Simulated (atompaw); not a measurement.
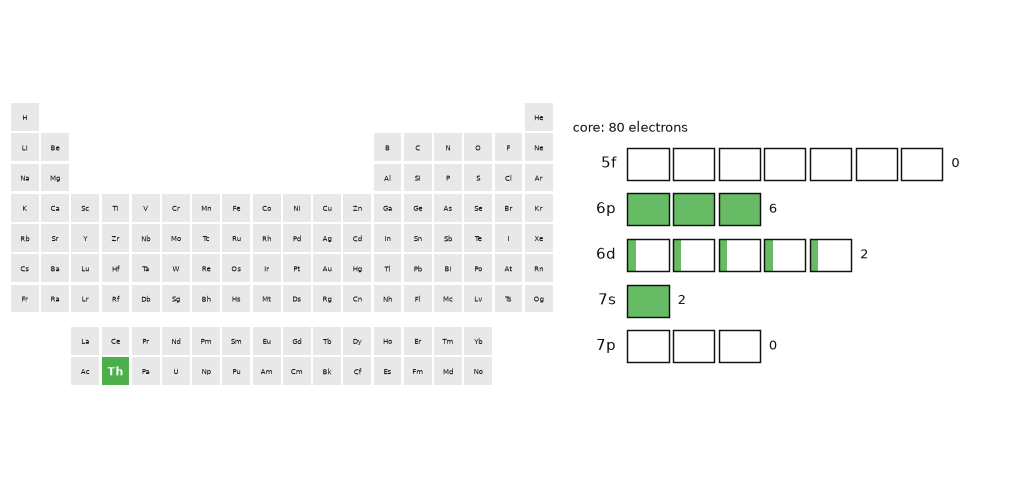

**Figure 1.** Left, the place of thorium in the periodic table; right, the valence shells of the reference configuration: a box for each of the 2l + 1 orbitals, shaded by the share of the shell that is filled, with the electron count at the right.

## Pseudopotential generation for Th

System: thorium (Th, Z = 90), core [Xe] 4f14 5d10 6s2, reference valence 5f0 6p6 6d2 7s2 7p0, valence charge 10.
Method: PAW (atompaw) potential, LDA (PW92), scalar-relativistic, made with atompaw 4.2.0.5.

**Log**
```
 Completed calculations for Th (AE)

 Exchange-correlation type: LDA, Perdew-Wang correlation

 Radial integration grid is logarithmic
 r0 =   7.6967525E-05 h =   6.9270773E-03   n =      2001 rmax =   8.0000000E+01

 Scalar relativistic calculation

 AEatom converged in  35 iterations
   nz     =  90.00
   delta  =       5.864140615802E-14

 All Electron Orbital energies:
  n  l      occupancy      energy
  1  0      2.0000000E+00 -8.0834857E+03
  2  0      2.0000000E+00 -1.4990398E+03
  3  0      2.0000000E+00 -3.7568268E+02
  4  0      2.0000000E+00 -9.4392923E+01
  5  0      2.0000000E+00 -2.0826341E+01
  6  0      2.0000000E+00 -3.3934323E+00
  7  0      2.0000000E+00 -3.3570280E-01
  2  1      6.0000000E+00 -1.2543360E+03
  3  1      6.0000000E+00 -3.0740474E+02
  4  1      6.0000000E+00 -7.2076262E+01
  5  1      6.0000000E+00 -1.4004706E+01
  6  1      6.0000000E+00 -1.7256732E+00
  7  1      0.0000000E+00 -9.8085768E-02
  3  2      1.0000000E+01 -2.4623720E+02
  4  2      1.0000000E+01 -4.8979765E+01
  5  2      1.0000000E+01 -6.6860789E+00
  6  2      2.0000000E+00 -2.3569067E-01
  4  3      1.4000000E+01 -2.4233747E+01
  5  3      0.0000000E+00 -2.9342233E-01

 Total energy
   Total                    :   -52868.51701897900784

 ---
 Completed calculations for Th (SC)

 Exchange-correlation type: LDA, Perdew-Wang correlation

 Radial integration grid is logarithmic
 r0 =   7.6967525E-05 h =   6.9270773E-03   n =      2001 rmax =   8.0000000E+01

 Scalar relativistic calculation

 SCatom converged in   5 iterations
   nz     =  90.00
   delta  =       9.919876920321E-15

 Valence Electron Orbital energies:
  n  l      occupancy      energy
   7  0      2.0000000E+00 -3.3570280E-01
   6  1      6.0000000E+00 -1.7256732E+00
   7  1      0.0000000E+00 -9.8085767E-02
   6  2      2.0000000E+00 -2.3569067E-01
   5  3      0.0000000E+00 -2.9342233E-01

 Total energy
   Total                    :   -52868.51701903296635
   Valence                  :     -916.15010412057040

 PAW parameters:
       lmax =            3
         rc =    3.0207180299907508
        irc =         1528
   rc_shape =    1.2884369274596554
    rc_vloc =    2.1070218263567262
    rc_core =    2.5580368224112431
   Vloc: truncated form - Vps(r)=A.sin(qr)/r for r<rc
   Projector type: RRKJ pseudization + Gram-Schmidt ortho.
   Bessel compensation charge shape zeroed at   1.2884E+00

 Number of basis functions     8
 No.   n  nodes  l      Energy         Cp coeff         Occ
  1    7    6    0   -0.3357028E+00  0.1000000E+01  0.2000000E+01
  2  999    7    0    0.5000000E-01  0.6731357E-02  0.0000000E+00
  3    6    4    1   -0.1725673E+01  0.1000000E+01  0.6000000E+01
  4    7    5    1   -0.9808577E-01 -0.1702496E+01  0.0000000E+00
  5    6    3    2   -0.2356907E+00  0.1000000E+01  0.2000000E+01
  6  999    4    2    0.2350000E+01 -0.3985976E+00  0.0000000E+00
  7    5    1    3   -0.2934223E+00  0.1000000E+01  0.0000000E+00
  8  999    2    3    0.5000000E-01  0.5675132E+00  0.0000000E+00

 Eigenvalues of overlap operator (in the basis of projectors):
    1        3.48010782E-02
    2        5.74967537E-02
    3        1.88227295E-01
    4        1.00408760E+00
    5        3.48157617E+00
    6        1.37697815E+01
    7        1.98338219E+01
    8        2.04894736E+01

 Orbital leakage outside PAW augmentation regions
   orb  is_core?  %out_of_sphere
   1 0    T           0.00
   2 0    T           0.00
   3 0    T           0.00
   4 0    T           0.00
   5 0    T           0.00
   6 0    T           0.73
   7 0    F          78.22
   2 1    T           0.00
   3 1    T           0.00
   4 1    T          -0.00
   5 1    T           0.00
   6 1    F           5.02
   7 1    F          94.85
   3 2    T           0.00
   4 2    T          -0.00
   5 2    T           0.00
   6 2    F          46.33
   4 3    T           0.00
   5 3    F           5.70

 Summary of PAW energies
   Total valence energy     :   -916.15010927697722
   Smooth energy            :    115.49328966871934
   One center               :  -1031.64339894569662
   Smooth kinetic           :     12.26128101709602
   Vloc energy              :      8.65374291904356
   Smooth exch-corr         :     -7.18935261314650
   One-center xc            :   -873.19230835581914
```

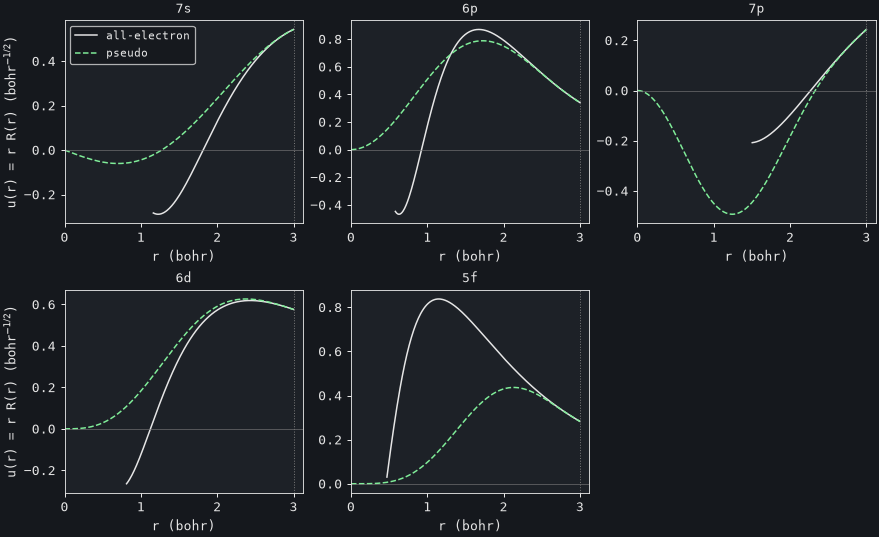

**Figure 2.** All-electron valence functions (solid) with their pseudo partners (dashed). Dotted lines mark the matching radii. The innermost oscillations of some all-electron curves aren't drawn. Pseudo-waves: 7s has a node at about 1.3 bohr; 6p has no node; 7p has a node at about 2.3 bohr; 6d has no node; 5f has no node. A node in 7p is allowed, since a lower shell of the same l is also in the valence. The node in 7s is a flaw: the lowest valence state of a channel should be nodeless.

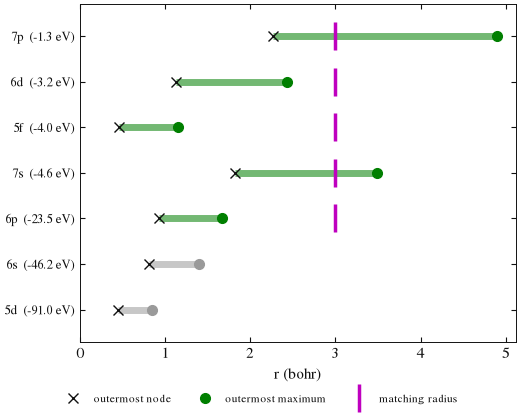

**Figure 3.** Outer shells of the all-electron reference atom: each bar runs from the outermost node (or the nucleus) to the outermost maximum of u(r); the tick is the radius chosen for the pseudo-wave. Shells without a tick have no pseudo-wave of their own. Levels, nodes and maxima are from ld1.x, scalar-relativistic.

- Radii against the shells: 6p: 3.00 bohr, outside the maximum; 7s: 3.00 bohr, between node and maximum; 5f: 3.00 bohr, outside the maximum; 6d: 3.00 bohr, outside the maximum; 7p: 3.00 bohr, between node and maximum.

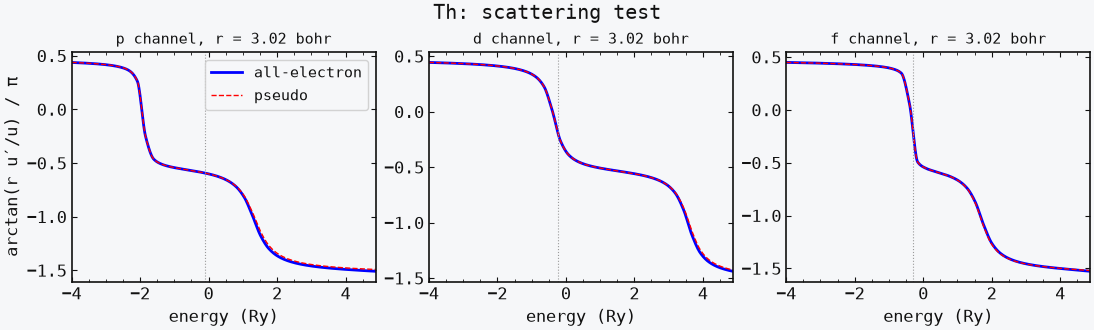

**Figure 4.** Unwrapped phase arctan(r u′/u) in units of π against energy, all-electron (solid) and pseudo (dashed); the pseudo phase is matched to the all-electron one at the reference energy. Here u = r R(r). The dotted line marks the reference energy of the channel. Not drawn: s: not judged, the stored energies step over a narrow level.

- Poles, where the radial function vanishes at the test radius: p: all-electron at -1.4 and 4.4 Ry, pseudo at -1.4 Ry; d: all-electron at 0.9 Ry, pseudo at 0.9 Ry; f: all-electron at -0.1 and 4.0 Ry, pseudo at -0.1 and 4.0 Ry.
- Range over which the phases agree within 0.05 rad: p: up to about 1.1 Ry; d: up to about 3.4 Ry; f: over the whole range drawn. The potential isn't sound: its ghost test gives ghost state below the valence levels: s at -45.7 eV.

**Input file**
```
Th 90
LDA-PW scalarrelativistic loggrid 2001 logderivrange -4 5 226
7 7 6 5 0 0
7 1 0
6 2 2
5 3 0
0 0 0
c
c
c
c
c
c
v
c
c
c
c
v
v
c
c
c
v
c
v
3
3.00 1.28 2.10 2.55
y
0.05
n
n
y
2.35
n
y
0.05
n
custom rrkj gramschmidtortho besselshape
bessel
3.00
3.00
3.00
3.00
3.00
3.00
3.00
3.00
```

The lines that ask for output files, and the closing END, are left off the end of the input.

Command:
```bash
atompaw < Th.input > Th.log
```

**Summary**

- outcome: generated, with a ghost state
- cutoffs needed: 10 Ry and 15 Ry (the cutoffs, on a coarse ladder, from which the occupation-weighted sum of valence levels, in a spherical-Bessel basis at the reference potential, stays within 10 and 1 mRy of its value at 400 Ry); ghost states and empty shells don't enter this sum
- ghost test: ghost state below the valence levels: s at -45.7 eV (spherical-Bessel basis up to 400 Ry, 20 bohr box)
- lowest eigenvalue of the overlap operator S in a Bessel basis (separate test): 0.014 (p channel)
- overlap eigenvalues printed by atompaw (projector basis): 0.0348, 0.0575, 0.188, 1, 3.48, 13.8, 19.8, 20.5
- share of each valence orbital outside the PAW sphere: 7s 78 %, 6p 5 %, 7p 95 %, 6d 46 %, 5f 6 %
- range over which the phases arctan(r u′/u) at the test radius agree within 0.05 rad (a looser test near the poles than one of phase shifts): p: up to about 1.1 Ry; d: up to about 3.4 Ry; f: over the whole range computed; s: not judged, the stored energies step over a narrow level
- valence energy, all-electron and PAW: −916.1501 and −916.1501 Ry
- hardware: 1 CPU thread, shared host
- wall time: 9.3 s

**Remarks**

The potential has a bound ghost state, so it can't be used as it stands. The scattering phases part by more than π/2 and stay apart in s from about 3.1 Ry: a level there is either far displaced or one that only the pseudo-atom has. The overlap operator is close to singular, which makes the set fragile in plane-wave runs.
